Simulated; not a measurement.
# Honeycomb GaAs monolayer in a perpendicular field

Aim: how the honeycomb GaAs monolayer screens a field along its normal, and what the field does to its bands. A positive field points along +c.

Program: an electronic-structure code. Level of theory: plane-wave DFT, PBE-D3(BJ), built-in PAW (set soft_1); PAW set soft_1. Results are calculated unless marked as measured.

**1. The starting structure**

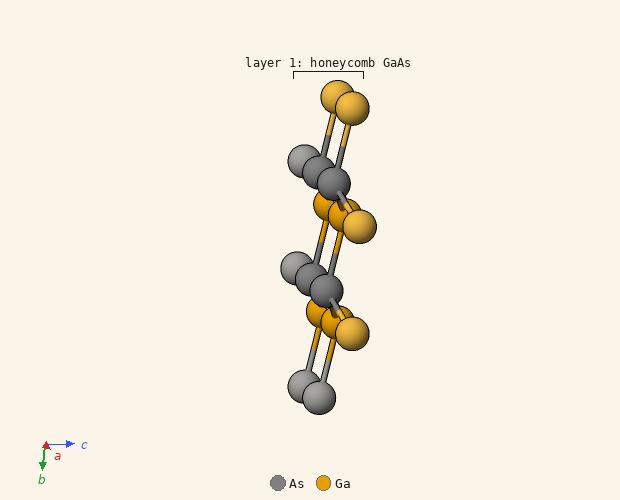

The starting structure, seen from the side, with the c axis across the page (arsenic grey, gallium orange). 2×2×1 cells are drawn. Some periodic images of atoms are drawn too.

The cell holds 2 atoms: 1 As and 1 Ga. Its edges and angles: a = 4.050 Å, b = 4.050 Å, c = 32.180 Å, α = 90.0°, β = 90.0°, γ = 120.0°. Vacuum lies along c.

**2. Relaxation**

The starting cell is a guess, so the in-plane lattice and the atoms are relaxed first, with the slab cut off from its images along the normal.

File input.yaml:

```yaml
crystal:
  lattice:
    - [4.05, 0.0, 0.0]
    - [-2.025, 3.5074028853, 0.0]
    - [0.0, 0.0, 32.1799999985]
  atoms:
    - { symbol: As, position: [0.6666666667, 0.3333333333, 0.4909881914] }
    - { symbol: Ga, position: [0.3333333333, 0.6666666667, 0.5090118086] }
  periodic: [true, true, false]
kpoints:
  mp_grid: { grid: [12, 12, 1] }
hamiltonian:
  xc: pbe
  dispersion: d3bj
  pseudopotentials: { kind: paw, paw: { folder: soft_1 } }
scf:
  occupations: { method: fermi_dirac, width: 0.05 }
  convergence: { dr2_threshold: 1.0e-09 }
relax:
  f_tol: 0.004
  max_steps: 90
  cell: {}
output:
  write_potential: true
  write_density: true
  volumetric_format: npy
```

Started as:

```
> dft run input.yaml --threads 2 --pin off --max-ram 3072MiB --backend cpu --events-out ev --progress --plain --runs-dir out
```

Numbers of over 12 decimals in the logs are rounded to 6 here.

Output:

```text
Warning: relax.cell: scf.convergence.dr2_threshold = 1e-9 eV is looser than the 1.78672889197e-10 eV advised for a relaxation that steers and ends on the stress (1e-10 eV for each atom of the cell: 2, times the square of relax.cell.stress_2d_tol = 0.05 N/m over 10.6 Å (the atoms' height at the walk's start and 5 Å past either face), 4.726e-2 GPa, over a crystal's default 0.05). What an SCF threshold leaves in a stress goes as its square root, and in the free energy as the threshold itself, and one threshold admits the most on a small cell: [figures from the program's tests cut] Set scf.convergence.dr2_threshold to 1.78672889197e-10 eV or tighter. [rest of the remark cut]
Engine: dft, x86_64-unknown-linux-gnu
Pseudopotentials: kind: paw
Pseudopotential: As, paw, valence charge 15, recommended cutoff 420 eV (normal), soft_1/As.paw
Pseudopotential: Ga, paw, valence charge 13, recommended cutoff 420 eV (normal), soft_1/Ga.paw
Functional definition: PBE
  parameter kappa = 0.804
  parameter beta = 0.066725
  exchange = pbe_x(kappa = kappa, mu = beta*pi^2/3)
  correlation = pbe_c(beta = beta)
Crystal: 2 atoms, lattice volume = 457.116 Å³
Basis set: ecut = 420 eV, 8927 PW (Γ), exchange–correlation on 60×60×432 points (8 copies of the dense FFT grid, shifted against one another)
Bands: 18, of which v1, the nominal top of the filled ones, is band 14 counted from 1 (13 counted from 0)
Symmetry: 6 space group operations
Space group: P3m1 (ITA 156), of the structure as read, at distance tolerance 7.7e-5 Å
k-points: 19 of 144 (time reversal used)
Non-local potential: As, projectors of the file, l = 0: 2, l = 1: 2, l = 2: 3, l = 3: 1
Non-local potential: Ga, projectors of the file, l = 0: 2, l = 1: 2, l = 2: 3, l = 3: 1
PAW form: soft (Blöchl's): semilocal exchange-correlation on the pseudo side does not see the compensation charge
PAW one-centre angular grid: As, 590 points (default); XC on 64 Gauss nodes
PAW one-centre angular grid: Ga, 590 points (default); XC on 64 Gauss nodes
Initial density: superposition of atomic densities (neutral atoms: chi_scale 0, normalization atom)
Initial wavefunctions: pseudopotential atomic-orbital guess
Functional: x = pbe(κ = 0.804, μ = 0.219515), c = pbe(β = 0.066725)
SCF iter   1: F=—  HF=-8639.613902 eV  |F-HF|=—  |Δ(HF+E_count)|=         —  Δρ=1.24e-2  dr2=1.21e0  ethr=3.10e-3  ⟨swp⟩=8.9  Hψ=2253  notcnv=0
preconditioner: auto → none  [insulator: Δε(μ)=1.197 eV  Ē_g=14.245 eV  σ=0.050 eV  W_gap=1.00  n_scr=16 (ndim 8)  ℏωp=7.4 eV  f_vac=0.831  D(μ)=0.00/eV (n_scr^D=0)  ε∞_Penn≈1.3]
SCF iter   2: F=—  HF=-8639.498769 eV  |F-HF|=—  |Δ(HF+E_count)|=   1.15e-1  Δρ=7.38e-3  dr2=9.59e-1  ethr=3.10e-3  ⟨swp⟩=5.2  Hψ=937  notcnv=0
SCF iter   3: F=—  HF=-8639.359586 eV  |F-HF|=—  |Δ(HF+E_count)|=   1.39e-1  Δρ=4.53e-3  dr2=2.06e-1  ethr=3.10e-3  ⟨swp⟩=3.9  Hψ=1064  notcnv=0
SCF iter   4: F=—  HF=-8639.329512 eV  |F-HF|=—  |Δ(HF+E_count)|=   3.01e-2  Δρ=1.89e-3  dr2=1.86e-2  ethr=7.35e-4  ⟨swp⟩=3.8  Hψ=727  notcnv=0
SCF iter   5: F=—  HF=-8639.326522 eV  |F-HF|=—  |Δ(HF+E_count)|=   2.99e-3  Δρ=5.34e-4  dr2=6.07e-4  ethr=6.64e-5  ⟨swp⟩=2.9  Hψ=657  notcnv=0
SCF iter   6: F=—  HF=-8639.326768 eV  |F-HF|=—  |Δ(HF+E_count)|=   2.45e-4  Δρ=1.26e-4  dr2=4.32e-5  ethr=2.17e-6  ⟨swp⟩=2.6  Hψ=643  notcnv=0
SCF iter   7: F=—  HF=-8639.326768 eV  |F-HF|=—  |Δ(HF+E_count)|=   2.51e-7  Δρ=4.24e-5  dr2=3.96e-6  ethr=1.54e-7  ⟨swp⟩=2.9  Hψ=642  notcnv=0
SCF iter   8: F=—  HF=-8639.326771 eV  |F-HF|=—  |Δ(HF+E_count)|=   2.86e-6  Δρ=5.38e-6  dr2=1.42e-7  ethr=1.41e-8  ⟨swp⟩=2.2  Hψ=534  notcnv=0
SCF iter   9: F=—  HF=-8639.326785 eV  |F-HF|=—  |Δ(HF+E_count)|=   1.43e-5  Δρ=1.35e-6  dr2=1.02e-8  ethr=5.09e-10  ⟨swp⟩=3.0  Hψ=764  notcnv=0
SCF iter  10: F=-8639.326785 eV  HF=-8639.326785 eV  |F-HF|=7.64e-11  |Δ(HF+E_count)|=   3.37e-9  Δρ=2.92e-7  dr2=2.93e-10  ethr=3.57e-12  ⟨swp⟩=8.8  Hψ=2662  notcnv=0
SCF 1 converged in 10 iterations: F = -8639.326785 eV  dr2 = 2.93e-10
  greatest PAW one-centre occupation: 0.999 electrons in one spin orbital (limit 2), on the As atom at site 0 (counted from 0), in its partial waves of l = 2
relax step   1: F+E_penalty+E_count = -8639.32678504 eV  Δ(F+E_penalty+E_count) = +0.000e0 eV  max|allowed force component| = 1.722e-2 eV/Å  Δτ_max = 0.0000 Å  P = -0.439 N/m  Ω = 457.116 Å³  fix = [c, alpha, beta]  reactions: c -0.000 N/m  (10 SCF iters, accepted)
Crystal: 2 atoms, lattice volume = 454.001 Å³
Basis set: ecut = 420 eV, 8891 PW (Γ), exchange–correlation on 60×60×432 points (8 copies of the dense FFT grid, shifted against one another)
Initial density: handed on by an earlier stage of this run
Initial wavefunctions: those handed on with the density
iter 1 solved again at ethr=7.68e-7 eV; its pass at ethr=3.10e-3 eV (dr2=2.15e-4 eV) is discarded
SCF iter   1: F=—  HF=-8639.328772 eV  |F-HF|=—  |Δ(HF+E_count)|=         —  Δρ=1.69e-4  dr2=2.30e-4  ethr=7.68e-7  ⟨swp⟩=3.4  Hψ=2259  notcnv=0
preconditioner: auto → none  [insulator: Δε(μ)=1.166 eV  Ē_g=14.388 eV  σ=0.050 eV  W_gap=1.00  n_scr=16 (ndim 8)  ℏωp=7.4 eV  f_vac=0.845  D(μ)=0.00/eV (n_scr^D=0)  ε∞_Penn≈1.3]
SCF iter   2: F=—  HF=-8639.328714 eV  |F-HF|=—  |Δ(HF+E_count)|=   5.84e-5  Δρ=8.56e-5  dr2=1.07e-4  ethr=7.68e-7  ⟨swp⟩=2.3  Hψ=502  notcnv=0
SCF iter   3: F=—  HF=-8639.328706 eV  |F-HF|=—  |Δ(HF+E_count)|=   7.89e-6  Δρ=5.69e-5  dr2=7.88e-5  ethr=3.82e-7  ⟨swp⟩=3.1  Hψ=568  notcnv=0
SCF iter   4: F=—  HF=-8639.328689 eV  |F-HF|=—  |Δ(HF+E_count)|=   1.70e-5  Δρ=1.76e-5  dr2=6.09e-7  ethr=2.81e-7  ⟨swp⟩=2.1  Hψ=383  notcnv=0
SCF iter   5: F=—  HF=-8639.328706 eV  |F-HF|=—  |Δ(HF+E_count)|=   1.72e-5  Δρ=5.00e-6  dr2=5.95e-8  ethr=2.18e-9  ⟨swp⟩=3.1  Hψ=609  notcnv=0
SCF iter   6: F=—  HF=-8639.328706 eV  |F-HF|=—  |Δ(HF+E_count)|=   2.40e-8  Δρ=1.30e-6  dr2=6.19e-9  ethr=2.13e-10  ⟨swp⟩=2.7  Hψ=585  notcnv=0
SCF iter   7: F=-8639.328706 eV  HF=-8639.328706 eV  |F-HF|=4.84e-10  |Δ(HF+E_count)|=   1.82e-9  Δρ=4.88e-7  dr2=8.02e-10  ethr=3.57e-12  ⟨swp⟩=10.6  Hψ=2278  notcnv=0
SCF 2 converged in 7 iterations: F = -8639.328706 eV  dr2 = 8.02e-10
relax step   2: F+E_penalty+E_count = -8639.32870627 eV  Δ(F+E_penalty+E_count) = -1.921e-3 eV  max|allowed force component| = 1.745e-2 eV/Å  Δτ_max = 0.0035 Å  P = -0.216 N/m  Ω = 454.001 Å³  energy of the carried Pulay correction = +5.938e-5 eV  fix = [c, alpha, beta]  reactions: c -0.000 N/m  (7 SCF iters, accepted)
Crystal: 2 atoms, lattice volume = 451.281 Å³
Basis set: ecut = 420 eV, 8867 PW (Γ), exchange–correlation on 60×60×432 points (8 copies of the dense FFT grid, shifted against one another)
iter 1 solved again at ethr=4.77e-7 eV; its pass at ethr=3.10e-3 eV (dr2=1.34e-4 eV) is discarded
SCF iter   1: F=—  HF=-8639.329315 eV  |F-HF|=—  |Δ(HF+E_count)|=         —  Δρ=1.38e-4  dr2=1.40e-4  ethr=4.77e-7  ⟨swp⟩=3.3  Hψ=2219  notcnv=0
preconditioner: auto → none  [insulator: Δε(μ)=1.218 eV  Ē_g=14.408 eV  σ=0.050 eV  W_gap=1.00  n_scr=16 (ndim 8)  ℏωp=7.4 eV  f_vac=0.845  D(μ)=0.00/eV (n_scr^D=0)  ε∞_Penn≈1.3]
SCF iter   2: F=—  HF=-8639.329291 eV  |F-HF|=—  |Δ(HF+E_count)|=   2.37e-5  Δρ=6.52e-5  dr2=7.28e-5  ethr=4.77e-7  ⟨swp⟩=2.9  Hψ=570  notcnv=0
SCF iter   3: F=—  HF=-8639.329283 eV  |F-HF|=—  |Δ(HF+E_count)|=   8.42e-6  Δρ=4.39e-5  dr2=3.60e-5  ethr=2.60e-7  ⟨swp⟩=3.2  Hψ=542  notcnv=0
SCF iter   4: F=—  HF=-8639.329277 eV  |F-HF|=—  |Δ(HF+E_count)|=   6.18e-6  Δρ=2.10e-5  dr2=4.48e-6  ethr=1.28e-7  ⟨swp⟩=1.9  Hψ=383  notcnv=0
SCF iter   5: F=—  HF=-8639.329279 eV  |F-HF|=—  |Δ(HF+E_count)|=   1.98e-6  Δρ=7.10e-6  dr2=4.56e-7  ethr=1.60e-8  ⟨swp⟩=2.3  Hψ=527  notcnv=0
SCF iter   6: F=—  HF=-8639.329295 eV  |F-HF|=—  |Δ(HF+E_count)|=   1.63e-5  Δρ=1.27e-6  dr2=6.40e-9  ethr=1.63e-9  ⟨swp⟩=2.4  Hψ=515  notcnv=0
SCF iter   7: F=-8639.329295 eV  HF=-8639.329295 eV  |F-HF|=2.84e-10  |Δ(HF+E_count)|=   5.47e-9  Δρ=4.42e-7  dr2=4.07e-10  ethr=3.57e-12  ⟨swp⟩=10.5  Hψ=2306  notcnv=0
SCF 3 converged in 7 iterations: F = -8639.329295 eV  dr2 = 4.07e-10
relax step   3: F+E_penalty+E_count = -8639.32929504 eV  Δ(F+E_penalty+E_count) = -5.888e-4 eV  max|allowed force component| = 1.106e-2 eV/Å  Δτ_max = 0.0020 Å  P = +0.020 N/m  Ω = 451.281 Å³  energy of the carried Pulay correction = +1.116e-4 eV  fix = [c, alpha, beta]  reactions: c +0.000 N/m  (7 SCF iters, accepted)
[...]
relax step   4: F+E_penalty+E_count = -8639.32931665 eV  Δ(F+E_penalty+E_count) = -2.161e-5 eV  max|allowed force component| = 2.091e-3 eV/Å  Δτ_max = 0.0024 Å  P = +0.001 N/m  Ω = 451.310 Å³  energy of the carried Pulay correction = +1.110e-4 eV  fix = [c, alpha, beta]  reactions: c +0.000 N/m  (6 SCF iters, accepted)
Basis set: ecut = 420 eV, 8867 PW (Γ), exchange–correlation on 54×54×432 points (8 copies of the dense FFT grid, shifted against one another)
Initial wavefunctions: pseudopotential atomic-orbital guess (no wavefunctions were taken with the density)
iter 1 solved again at ethr=2.28e-7 eV; its pass at ethr=3.10e-3 eV (dr2=6.38e-5 eV) is discarded
SCF iter   1: F=—  HF=-8639.329201 eV  |F-HF|=—  |Δ(HF+E_count)|=         —  Δρ=5.27e-6  dr2=4.23e-8  ethr=2.28e-7  ⟨swp⟩=5.0  Hψ=3358  notcnv=0
eigensolver tolerance schedule: the retry pair's looser diagonalisation over-reported the residual by 1506.39 of it (diagonalisation noise at 0.12 of the residual, at the tolerance the schedule requests for it); recorded, not acted on — ethr = c·dr2/N_el stays at c = 1.0e-1
preconditioner: auto → none  [insulator: Δε(μ)=1.232 eV  Ē_g=14.398 eV  σ=0.050 eV  W_gap=1.00  n_scr=16 (ndim 8)  ℏωp=7.4 eV  f_vac=0.845  D(μ)=0.00/eV (n_scr^D=0)  ε∞_Penn≈1.3]
SCF iter   2: F=—  HF=-8639.329207 eV  |F-HF|=—  |Δ(HF+E_count)|=   6.06e-6  Δρ=4.32e-6  dr2=3.91e-8  ethr=1.51e-10  ⟨swp⟩=3.9  Hψ=924  notcnv=0
SCF iter   3: F=—  HF=-8639.329207 eV  |F-HF|=—  |Δ(HF+E_count)|=   1.24e-8  Δρ=1.20e-6  dr2=3.82e-8  ethr=1.40e-10  ⟨swp⟩=2.2  Hψ=595  notcnv=0
SCF iter   4: F=—  HF=-8639.329207 eV  |F-HF|=—  |Δ(HF+E_count)|=   3.37e-9  Δρ=7.82e-7  dr2=2.14e-8  ethr=1.36e-10  ⟨swp⟩=3.6  Hψ=566  notcnv=0
SCF iter   5: F=-8639.329207 eV  HF=-8639.329207 eV  |F-HF|=4.95e-10  |Δ(HF+E_count)|=   3.86e-9  Δρ=1.89e-7  dr2=5.15e-10  ethr=3.57e-12  ⟨swp⟩=13.7  Hψ=2992  notcnv=0
SCF 5 converged in 5 iterations: F = -8639.329207 eV  dr2 = 5.15e-10
relax step   5: F+E_penalty+E_count = -8639.32920672 eV  Δ(F+E_penalty+E_count) = +1.099e-4 eV  max|allowed force component| = 2.067e-3 eV/Å  Δτ_max = 0.0000 Å  P = +0.001 N/m  Ω = 451.310 Å³  fix = [c, alpha, beta]  reactions: c +0.000 N/m  stress off target by 1.12e-3 N/m on what of the cell is left free  SCF on the basis re-selected at this cell (its energy is not comparable with the rows above)  (5 SCF iters)
basis re-selected at this cell: Δ(F+E_penalty+E_count) = +1.099e-4 eV, ΔP = +0.000 N/m vs the last step (what re-selecting the basis moved, of the pressure what is left beyond the Pulay correction that the steps carried, after the strain that the cell walked since its last selection, with what the two solves' SCF thresholds leave and, on support functions, any second-order correction that the steps lacked; it is no measure of the basis error at this ecutwfc). The dense FFT grid was sized anew with the basis: this SCF ran on 27×27×216 points, the steps before it on 30×30×216, so part of this shift can come from that change (see relax.cell in the input reference). [rest of the remark cut]
SCF converged after 5 iterations
Free energy (F): -8639.329207 eV
Harris-Foulkes:  -8639.329207 eV  (|F-HF|=4.95e-10)
Internal energy: -8639.329207 eV  (E = F + TS)
E sigma→0 (E₀):  -8639.329207 eV
Entropy (-TS):   -0.000000 eV (-0.000 meV/atom)
Fermi energy:    -4.538480 eV
--- Per-component energies (eV) ---
  E_band       = -668.029602
  E_kinetic    = 207.477386
  E_local      = -40966.224529  (includes V_loc(G=0)·N_el)
  E_nonlocal   = -487.921291
  E_hartree    = 20610.676422
  E_xc         = -132.700531
  E_vxc        = -128.121506  (∫ρ·V_xc dr)
  E_paw        = -4002.323652  (= ΣΔE_a)
  E_vpaw       = -514.592450  (= ΣTr[D̂ρ^β])
  E_aug_tail   = -0.000214  (compensation charges beyond the density's cutoff)
  E_ewald      = 16131.952809
  E_disp       = -0.265606  (pairwise vdW)
  E_smearing   = -0.000000  (= −TS)
  E_closure    = 0.000000  (closes the sum)
  Σ components = -8639.329207   (vs F -8639.329207, Δ=0.00e0)
--- Forces (eV/Å), atoms counted from 1 ---
  atom   1  As     0.00000000    -0.00000000     0.00207212
  atom   2  Ga     0.00000000    -0.00000000    -0.00206088
  max |Σ_I F_I| component: 1.12e-5 eV/Å
--- 2D stress c σ (N/m, compression-positive) ---
        0.001122       0.000000       0.000000
        0.000000       0.001122       0.000000
        0.000000       0.000000       0.000000
  P = ½ c Tr σ = 0.0011 N/m
--- Band table (eV; the first three rows and the last of 19) ---
  k-point 0: bands = [... 10 lower, -16.3097, -7.6807, -5.2688, -5.2688, -3.9519, -1.7888, -0.3064, -0.1107]
  k-point 1: bands = [... 10 lower, -16.2442, -7.7114, -6.0090, -5.4049, -3.2452, -1.7030, -0.2592, -0.2082]
  k-point 2: bands = [... 10 lower, -16.0519, -8.1012, -6.6779, -5.7301, -2.6075, -1.5663, -0.1803, 0.0588]
  k-point 18: bands = [... 10 lower, -14.6082, -11.1024, -8.3287, -5.1839, -3.3599, 0.2648, 1.4164, 2.0113]
  the weakly bound empty levels are not read free of the cell's end (no_gap_told)
--- Relaxed structure (4 steps of the walk, 4 accepted, 1 SCFs on fresh bases) ---
  F+E_penalty+E_count = -8639.32920672 eV   max|allowed force component| = 2.067e-3 eV/Å   (the final SCF, on the basis selected at the relaxed cell)
  cell:  # Å, volume = 451.3097 Å³
    - [4.024195, 0.0, 0]
    - [-2.012097, 3.485055, 0]
    - [0, 0, 32.1799999985]
  atoms:
    - { symbol: As, position: [0.666667, 0.333333, 0.490868] }
    - { symbol: Ga, position: [0.333333, 0.666667, 0.509132] }
```

Elapsed: 39 s, on 2 threads of Intel Xeon Platinum 8375C at 2.90GHz (Ice Lake), shared host; peak memory 0.67 GiB.

Relaxation path:

```tsv
step	energy less that of the first step (eV)	largest force component (eV/Å)	volume (Å³)
1	0.0000	0.0172	457.12
2	-0.0019	0.0174	454.00
3	-0.0025	0.0111	451.28
4	-0.0025	0.0021	451.31
5*	-0.0024	0.0021	451.31
```

Relaxation steps marked * repeat the geometry before them on a plane-wave basis chosen anew for their cell, so energy and pressure can jump there.

Forces are held to the 6 operations that the run works with; a distortion that breaks them can't arise in this run.

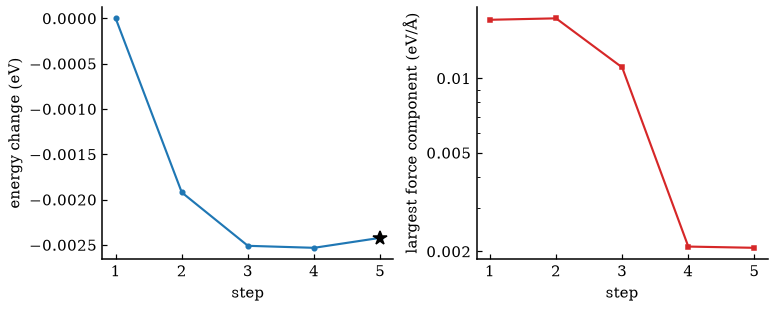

Energy and largest force along the relaxation. Stars mark steps on a basis chosen anew.

```tsv
cell as run	before	after	change
a (Å)	4.050	4.024	-0.6 %
b (Å)	4.050	4.024	-0.6 %
```

Final coordinates:

```xyz
2
Lattice="4.0242 0.0000 0.0000 -2.0121 3.4851 0.0000 0.0000 0.0000 32.1800" Properties=species:S:1:pos:R:3
As    2.0121    1.1617   15.7961
Ga    0.0000    2.3234   16.3839
```

The lattice constant a goes from 4.050 to 4.024 Å.

(Continued in part 2 of 2.)

[Logs are printed without paths, hosts, clocks, repeated set-up lines and the standing remarks that a program may print on its own settings, such as how far it seeks lower states.]

[Hosts, paths, dates, database ids (printed as entryN), source tags and the programs' standing remarks are cut or masked in the printed files.]

[Maps of the electrostatic potential energy from the program leave out the sawtooth potential of an applied field or a dipole correction, so their vacuum need not be flat; planar profiles and work functions include it.]
